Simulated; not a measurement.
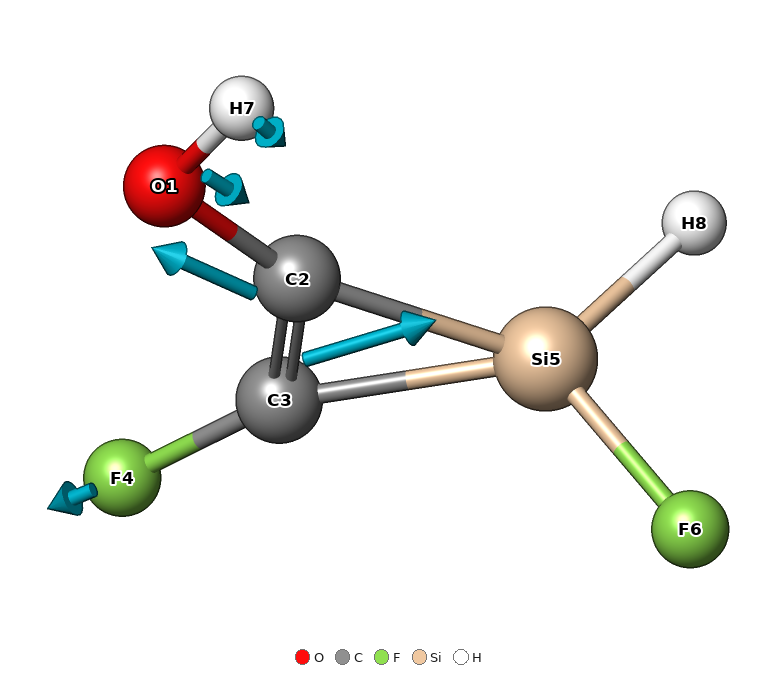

The arrows show one normal mode. Harmonic vibrations computed with RKS PBE0-D4/def2-TZVP at a stationary point of the same level.

Estimate its harmonic wavenumber.

1332 cm⁻¹; it is mode 15 of 18 counted from the lowest.

Cost: the PBE0-D4/def2-TZVP vibrational analysis behind this (8 atoms in its input) took 1.8 min (wall time) on 4 threads of Arm Neoverse V1. The host was shared, so the time is rough. The program was a development build.
